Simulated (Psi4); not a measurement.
**C2H6Se (dimethyl selenide) at M06-L/cc-pVDZ**

What is the energy change on altering one bond length of C2H6Se (dimethyl selenide) at M06-L/cc-pVDZ? 

The calculation is run with Psi4 1.11.

2 further runs of the same task are left out: 2 set aside as unsound or not needed.

## (1) The structure to begin with

C2H6Se has 9 atoms, charge 0, and is taken as a singlet. As SMILES, `C[Se]C`. The coordinates come from a PBE0-D4/def2-TZVP relaxation.

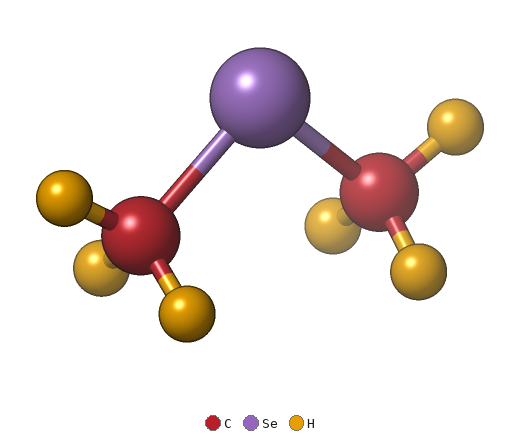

Viewed from a chosen angle; carbon red, selenium purple, hydrogen amber.

## (2) Energy and forces at M06-L/cc-pVDZ

File c2h6se.xyz:

```xyz
9
C2H6Se
C     -0.594400     0.668400    -1.138000
Se     1.137100     0.569700    -0.268200
C      0.625700    -0.672800     1.131400
H     -0.892600    -0.313800    -1.503200
H     -0.489400     1.349300    -1.982000
H     -1.343000     1.060700    -0.450400
H     -0.158200    -0.242200     1.753800
H      0.291600    -1.615500     0.699100
H      1.511500    -0.850200     1.740300
```

File run.py:

```python
import psi4

psi4.set_memory(1600000000)
psi4.set_num_threads(1)
psi4.core.set_output_file('c2h6se.out', False)

with open('c2h6se.xyz') as f:
    atoms = ''.join(f.readlines()[2:])
mol = psi4.geometry('0 1\n' + atoms + 'symmetry c1\nno_reorient\nno_com')

options = {'basis': 'cc-pVDZ', 'puream': True, 'e_convergence': 1e-09, 'd_convergence': 1e-08, 'scf_type': 'pk', 'dft_radial_points': 99, 'dft_spherical_points': 590}
psi4.set_options(options)

energy_value, wavefunction = psi4.gradient('m06-l', return_wfn=True)
psi4.oeprop(wavefunction, 'QUADRUPOLE', 'MAYER_INDICES', 'WIBERG_LOWDIN_INDICES', title='M06-L')
print('gradient / Eh bohr^-1')
print(energy_value.np.round(6))
print(f'energy = {wavefunction.energy():.10f} Eh')
```

Command:

```sh
$ python run.py
```

c2h6se.out:

```text
gradient() will perform analytic gradient computation.

   => Loading Basis Set <=

    Name: CC-PVDZ
    Role: ORBITAL
    Keyword: BASIS

         ---------------------------------------------------------
                                   SCF
                              RKS Reference
                        1 Threads,   1525 MiB Core
         ---------------------------------------------------------

  ==> Geometry <==

    Molecular point group: c1
    Full point group: C1

    Geometry (in Angstrom), charge = 0, multiplicity = 1:

       Center              X                  Y                   Z               Mass
    ------------   -----------------  -----------------  -----------------  -----------------
         C           -0.594400000000     0.668400000000    -1.138000000000    12.000000000000
         SE           1.137100000000     0.569700000000    -0.268200000000    79.916521800000
         C            0.625700000000    -0.672800000000     1.131400000000    12.000000000000
         H           -0.892600000000    -0.313800000000    -1.503200000000     1.007825032230
         H           -0.489400000000     1.349300000000    -1.982000000000     1.007825032230
         H           -1.343000000000     1.060700000000    -0.450400000000     1.007825032230
         H           -0.158200000000    -0.242200000000     1.753800000000     1.007825032230
         H            0.291600000000    -1.615500000000     0.699100000000     1.007825032230
         H            1.511500000000    -0.850200000000     1.740300000000     1.007825032230

  Running in c1 symmetry.

  Rotational constants: A =      0.22997  B =      0.12005  C =      0.08133 [cm^-1]
  Rotational constants: A =   6894.21040  B =   3599.06653  C =   2438.26987 [MHz]
  Nuclear repulsion =  187.068899557279138

  Charge       = 0
  Multiplicity = 1
  Electrons    = 52
  Nalpha       = 26
  Nbeta        = 26

  ==> Algorithm <==

  SCF Algorithm Type is PK.
  DIIS enabled.
  MOM disabled.
  Fractional occupation disabled.
  Guess Type is SAD.
  Energy threshold   = 1.00e-09
  Density threshold  = 1.00e-08
  Integral threshold = 1.00e-12

  ==> Primary Basis <==

  Basis Set: CC-PVDZ
    Blend: CC-PVDZ
    Number of shells: 41
    Number of basis functions: 85
    Number of Cartesian functions: 89
    Spherical Harmonics?: true
    Max angular momentum: 2

  ==> DFT Potential <==

   => LibXC <=

    Version 7.1.2

   => Composite Functional: M06-L <=

    M06-L Meta-GGA XC Functional

    Deriv               =              1
    GGA                 =           TRUE
    Meta                =           TRUE

    Exchange Hybrid     =          FALSE
    MP2 Hybrid          =          FALSE

   => Exchange Functionals <=

    1.0000   XC_MGGA_X_M06_L

   => Correlation Functionals <=

    1.0000   XC_MGGA_C_M06_L

   => LibXC Density Thresholds  <==

    XC_MGGA_C_M06_L:  1.00E-12
    XC_MGGA_X_M06_L:  1.00E-15

   => Molecular Quadrature <=

    Radial Scheme          =       TREUTLER
    Pruning Scheme         =           NONE
    Nuclear Scheme         =       TREUTLER

    Blocking Scheme        =         OCTREE
    BS radius alpha        =              1
    Pruning alpha          =              1
    Radial Points          =             99
    Spherical Points       =            590
    Total Points           =         494816
    Total Blocks           =           3526
    Max Points             =            256
    Max Functions          =             85
    Weights Tolerance      =       1.00E-15

  ==> Integral Setup <==

  Using in-core PK algorithm.
   Calculation information:
      Number of atoms:                   9
      Number of AO shells:              41
      Number of primitives:            164
      Number of atomic orbitals:        89
      Number of basis functions:        85

      Integral cutoff                 1.00e-12
      Number of threads:                 1

  Performing in-core PK
  Using 13362680 doubles for integral storage.
  We computed 367786 shell quartets total.
  Whereas there are 371091 unique shell quartets.

  ==> DiskJK: Disk-Based J/K Matrices <==

    J tasked:                  Yes
    K tasked:                   No
    wK tasked:                  No
    Memory [MiB]:              398
    Schwarz Cutoff:          1E-12

  Cached 25.0% of DFT collocation blocks in 0.699 [GiB].

  Minimum eigenvalue in the overlap matrix is 1.0334337230E-02.
  Reciprocal condition number of the overlap matrix is 2.0513251658E-03.
    Using symmetric orthogonalization.

  ==> Pre-Iterations <==

  SCF Guess: Superposition of Atomic Densities via on-the-fly atomic UHF (no occupation information).

   -------------------------
    Irrep   Nso     Nmo
   -------------------------
     A         85      85
   -------------------------
    Total      85      85
   -------------------------

  ==> Iterations <==

                        Total Energy        Delta E     RMS |[F,P]|

   @RKS iter SAD: -2478.38019605631825   -2.47838e+03   0.00000e+00
   @RKS iter   1: -2480.76447523308798   -2.38428e+00   1.22840e-02 DIIS/ADIIS
   @RKS iter   2: -2480.71766098692933    4.68142e-02   1.20152e-02 DIIS/ADIIS
   @RKS iter   3: -2481.22234832088088   -5.04687e-01   2.55203e-03 DIIS/ADIIS
   @RKS iter   4: -2481.24542763881482   -2.30793e-02   5.98090e-04 DIIS/ADIIS
   @RKS iter   5: -2481.24696667588660   -1.53904e-03   1.76814e-04 DIIS/ADIIS
   @RKS iter   6: -2481.24710987786057   -1.43202e-04   2.53445e-05 DIIS
   @RKS iter   7: -2481.24711232978825   -2.45193e-06   7.54306e-06 DIIS
   @RKS iter   8: -2481.24711261780431   -2.88016e-07   1.25694e-06 DIIS
   @RKS iter   9: -2481.24711262500432   -7.20001e-09   1.59008e-07 DIIS
   @RKS iter  10: -2481.24711262512847   -1.24146e-10   2.45380e-08 DIIS
   @RKS iter  11: -2481.24711262513074   -2.27374e-12   5.26383e-09 DIIS
  Energy and wave function converged.

  ==> Post-Iterations <==

   Electrons on quadrature grid:
      Ntotal   =   52.0000017156 ; deviation = 1.716e-06

    Orbital Energies [Eh]
    ---------------------

    Doubly Occupied:

       1A   -453.217908     2A    -57.994007     3A    -51.940974
       4A    -51.939899     5A    -51.937017     6A    -10.073144
       7A    -10.073133     8A     -7.825266     9A     -5.717579
      10A     -5.713031    11A     -5.701045    12A     -2.028247
      13A     -2.027844    14A     -2.018777    15A     -2.015221
      16A     -2.012882    17A     -0.729432    18A     -0.663231
      19A     -0.551896    20A     -0.395379    21A     -0.393428
      22A     -0.381148    23A     -0.371178    24A     -0.318090
      25A     -0.275755    26A     -0.180548

    Virtual:

      27A      0.011066    28A      0.049468    29A      0.075376
      30A      0.108538    31A      0.117124    32A      0.125648
      33A      0.143207    34A      0.148883    35A      0.336773
      36A      0.388328    37A      0.404099    38A      0.413149
      39A      0.418221    40A      0.437458    41A      0.475890
      42A      0.524501    43A      0.527673    44A      0.538986
      45A      0.571276    46A      0.610287    47A      0.614903
      48A      0.624617    49A      0.638835    50A      0.645619
      51A      0.653757    52A      0.679356    53A      0.724512
      54A      0.855753    55A      0.912587    56A      0.998998
      57A      1.000627    58A      1.068745    59A      1.108517
      60A      1.176375    61A      1.210613    62A      1.391544
      63A      1.394759    64A      1.566877    65A      1.587475
      66A      1.590500    67A      1.619478    68A      1.622823
      69A      1.692579    70A      1.693175    71A      1.708277
      72A      1.711765    73A      1.755582    74A      1.958993
      75A      1.963044    76A      2.148821    77A      2.179545
      78A      2.180540    79A      2.197477    80A      2.447210
      81A      2.449789    82A      2.450332    83A      2.482213
      84A      2.488124    85A      2.505215

    Final Occupation by Irrep:
              A
    DOCC [    26 ]
    NA   [    26 ]
    NB   [    26 ]

  @RKS Final Energy: -2481.24711262513074

   => Energetics <=

    Nuclear Repulsion Energy =            187.0688995572791384
    One-Electron Energy =               -3821.9948524515866666
    Two-Electron Energy =                1253.8503951570105528
    DFT Exchange-Correlation Energy =    -100.1715548878336364
    Empirical Dispersion Energy =           0.0000000000000000
    VV10 Nonlocal Energy =                  0.0000000000000000
    Total Energy =                      -2481.2471126251307396

Computation Completed

Properties will be evaluated at   0.000000,   0.000000,   0.000000 [a0]

Properties computed using the SCF density matrix

 Multipole Moments:

 ------------------------------------------------------------------------------------
     Multipole            Electronic (a.u.)      Nuclear  (a.u.)        Total (a.u.)
 ------------------------------------------------------------------------------------

 L = 1.  Multiply by 2.5417464519 to convert [e a0] to [Debye]
 Dipole X            :        -71.8351543           71.3732550           -0.4618993
 Dipole Y            :        -35.6332976           35.3977829           -0.2355147
 Dipole Z            :         16.9291649          -16.8200743            0.1090906
 Magnitude           :                                                    0.5298291

 ------------------------------------------------------------------------------------

	total time  =         33 seconds =       0.55 minutes

         ------------------------------------------------------------
                                   SCF GRAD
         ------------------------------------------------------------

  ==> Geometry <==

    Molecular point group: c1
    Full point group: C1

    Geometry (in Angstrom), charge = 0, multiplicity = 1:

       Center              X                  Y                   Z               Mass
    ------------   -----------------  -----------------  -----------------  -----------------
         C           -0.594400000000     0.668400000000    -1.138000000000    12.000000000000
         SE           1.137100000000     0.569700000000    -0.268200000000    79.916521800000
         C            0.625700000000    -0.672800000000     1.131400000000    12.000000000000
         H           -0.892600000000    -0.313800000000    -1.503200000000     1.007825032230
         H           -0.489400000000     1.349300000000    -1.982000000000     1.007825032230
         H           -1.343000000000     1.060700000000    -0.450400000000     1.007825032230
         H           -0.158200000000    -0.242200000000     1.753800000000     1.007825032230
         H            0.291600000000    -1.615500000000     0.699100000000     1.007825032230
         H            1.511500000000    -0.850200000000     1.740300000000     1.007825032230

  Nuclear repulsion =  187.068899557279138

  ==> Basis Set <==

  Basis Set: CC-PVDZ
    Blend: CC-PVDZ
    Number of shells: 41
    Number of basis functions: 85
    Number of Cartesian functions: 89
    Spherical Harmonics?: true
    Max angular momentum: 2

  ==> DirectJKGrad: Integral-Direct SCF Gradients <==

    Gradient:                    1
    J tasked:                  Yes
    K tasked:                   No
    wK tasked:                  No
    Integrals threads:           1
    Schwarz Cutoff:          1E-12

  ==> DFT Potential <==

   => LibXC <=

    Version 7.1.2

   => Composite Functional: M06-L <=

    M06-L Meta-GGA XC Functional

    Deriv               =              1
    GGA                 =           TRUE
    Meta                =           TRUE

    Exchange Hybrid     =          FALSE
    MP2 Hybrid          =          FALSE

   => Exchange Functionals <=

    1.0000   XC_MGGA_X_M06_L

   => Correlation Functionals <=

    1.0000   XC_MGGA_C_M06_L

   => LibXC Density Thresholds  <==

    XC_MGGA_C_M06_L:  1.00E-12
    XC_MGGA_X_M06_L:  1.00E-15

   => Molecular Quadrature <=

    Radial Scheme          =       TREUTLER
    Pruning Scheme         =           NONE
    Nuclear Scheme         =       TREUTLER

    Blocking Scheme        =         OCTREE
    BS radius alpha        =              1
    Pruning alpha          =              1
    Radial Points          =             99
    Spherical Points       =            590
    Total Points           =         494816
    Total Blocks           =           3526
    Max Points             =            256
    Max Functions          =             85
    Weights Tolerance      =       1.00E-15

  -Total Gradient:
     Atom            X                  Y                   Z
    ------   -----------------  -----------------  -----------------
       1       -0.004674470622     0.000480602238    -0.002696048205
       2       -0.004003248678    -0.002026261738     0.000964198243
       3       -0.000962672880    -0.003455539122     0.004004827892
       4        0.002448427599     0.004511087355     0.002208345790
       5        0.000320643057    -0.002823561407     0.003824793403
       6        0.004532361375    -0.001847410141    -0.002651666846
       7        0.003911263976    -0.001196794793    -0.003686153589
       8        0.001859650570     0.005086575871     0.001138827399
       9       -0.003428949946     0.001271427564    -0.003108641042

	total time  =         21 seconds =       0.35 minutes

Properties will be evaluated at   0.000000,   0.000000,   0.000000 [a0]

Properties computed using the M06-L density matrix

 Multipole Moments:

 ------------------------------------------------------------------------------------
     Multipole            Electronic (a.u.)      Nuclear  (a.u.)        Total (a.u.)
 ------------------------------------------------------------------------------------

 L = 1.  Multiply by 2.5417464519 to convert [e a0] to [Debye]
 Dipole X            :        -71.8351543           71.3732550           -0.4618993
 Dipole Y            :        -35.6332976           35.3977829           -0.2355147
 Dipole Z            :         16.9291649          -16.8200743            0.1090906
 Magnitude           :                                                    0.5298291

 L = 2.  Multiply by 1.3450342976 to convert [e a0^2] to [Debye ang]
 Quadrupole XX       :       -216.4965120          191.6423911          -24.8541209
 Quadrupole XY       :        -49.3738243           48.5421319           -0.8316924
 Quadrupole XZ       :        -10.9288839           12.1794086            1.2505247
 Quadrupole YY       :       -106.1680921           81.6595109          -24.5085812
 Quadrupole YZ       :         70.2921281          -71.5647401           -1.2726119
 Quadrupole ZZ       :       -133.3018881          110.2756092          -23.0262790
 Traceless XX        :        -64.5076813           63.7832207           -0.7244606
 Traceless YY        :         45.8207387          -46.1996595           -0.3789208
 Traceless ZZ        :         18.6869426          -17.5835612            1.1033814

 ------------------------------------------------------------------------------------

  Mayer Bond Indices:

  Irrep: 1 Size: 9 x 9

                 1                   2                   3                   4                   5

    1     0.00000000000000     1.02441842951050     0.00224956227721     0.96660116632523     0.97025709048172
    2     1.02441842951050     0.00000000000000     1.02442251881615     0.00586351289153     0.00446830217964
    3     0.00224956227721     1.02442251881615     0.00000000000000     0.00017487505192     0.00651672140740
    4     0.96660116632523     0.00586351289153     0.00017487505192     0.00000000000000    -0.00003515300349
    5     0.97025709048172     0.00446830217964     0.00651672140740    -0.00003515300349     0.00000000000000
    6     0.96659609931612     0.00583922226713     0.00017212248678    -0.00270472620679    -0.00004124021642
    7     0.00017316218357     0.00584693680527     0.96658637308827    -0.00028226628427     0.00012309488513
    8     0.00017447963408     0.00586530176058     0.96659102161331     0.00250404569277     0.00012311407084
    9     0.00651759786862     0.00446843053103     0.97025555239963     0.00012336350354     0.00198993200010

                 6                   7                   8                   9

    1     0.96659609931612     0.00017316218357     0.00017447963408     0.00651759786862
    2     0.00583922226713     0.00584693680527     0.00586530176058     0.00446843053103
    3     0.00017212248678     0.96658637308827     0.96659102161331     0.97025555239963
    4    -0.00270472620679    -0.00028226628427     0.00250404569277     0.00012336350354
    5    -0.00004124021642     0.00012309488513     0.00012311407084     0.00198993200010
    6     0.00000000000000     0.00249358924965    -0.00028190494408     0.00012302889174
    7     0.00249358924965     0.00000000000000    -0.00270563448073    -0.00004044832952
    8    -0.00028190494408    -0.00270563448073     0.00000000000000    -0.00003494813087
    9     0.00012302889174    -0.00004044832952    -0.00003494813087     0.00000000000000

  Atomic Valences:

 #  #
 Irrep: 1
      1:    3.936987587597040
      2:    2.081192654761826
      3:    3.936968747140668
      4:    0.972244817970436
      5:    0.983401861804917
      6:    0.972196190844131
      7:    0.972194807117372
      8:    0.972235475215876
      9:    0.983402508734273

  Wiberg Bond Indices using Orthogonal Lowdin Orbitals:

  Irrep: 1 Size: 9 x 9

                 1                   2                   3                   4                   5

    1     0.00000000000000     1.16825514369869     0.03658692337926     0.98939809924193     0.98636566874990
    2     1.16825514369869     0.00000000000000     1.16830155698381     0.05193286762150     0.04530086214139
    3     0.03658692337926     1.16830155698381     0.00000000000000     0.00347720641887     0.00989892487452
    4     0.98939809924193     0.05193286762150     0.00347720641887     0.00000000000000     0.04225432276132
    5     0.98636566874990     0.04530086214139     0.00989892487452     0.04225432276132     0.00000000000000
    6     0.98939381599115     0.05195282714675     0.00346144339088     0.04122360716376     0.04225185985146
    7     0.00346299704548     0.05195079297158     0.98936191698688     0.00026326187750     0.00044768471935
    8     0.00347588867254     0.05193548802863     0.98937489078938     0.00148866261309     0.00044860259398
    9     0.00989940073152     0.04530371631164     0.98639425974824     0.00044885968242     0.00160950134264

                 6                   7                   8                   9

    1     0.98939381599115     0.00346299704548     0.00347588867254     0.00989940073152
    2     0.05195282714675     0.05195079297158     0.05193548802863     0.04530371631164
    3     0.00346144339088     0.98936191698688     0.98937489078938     0.98639425974824
    4     0.04122360716376     0.00026326187750     0.00148866261309     0.00044885968242
    5     0.04225185985146     0.00044768471935     0.00044860259398     0.00160950134264
    6     0.00000000000000     0.00148029451184     0.00026310670130     0.00044755411151
    7     0.00148029451184     0.00000000000000     0.04121515017386     0.04225075611525
    8     0.00026310670130     0.04121515017386     0.00000000000000     0.04224972977312
    9     0.00044755411151     0.04225075611525     0.04224972977312     0.00000000000000

  Atomic Valences:

 #  #
 Irrep: 1
      1:    4.186837937510477
      2:    2.634933254903978
      3:    4.186857122571833
      4:    1.130486887380389
      5:    1.128577427034573
      6:    1.130474508868635
      7:    1.130432854401730
      8:    1.130451519345899
      9:    1.128603777816330
```

On the terminal:

```text
gradient / Eh bohr^-1
[[-0.004674  0.000481 -0.002696]
 [-0.004003 -0.002026  0.000964]
 [-0.000963 -0.003456  0.004005]
 [ 0.002448  0.004511  0.002208]
 [ 0.000321 -0.002824  0.003825]
 [ 0.004532 -0.001847 -0.002652]
 [ 0.003911 -0.001197 -0.003686]
 [ 0.00186   0.005087  0.001139]
 [-0.003429  0.001271 -0.003109]]
energy = -2481.2471126251 Eh
```

Wall time 56 s (1 thread of Intel Xeon 6975P-C (Granite Rapids), shared host); peak memory 1.3 GiB.

[end of part 1 of 2]
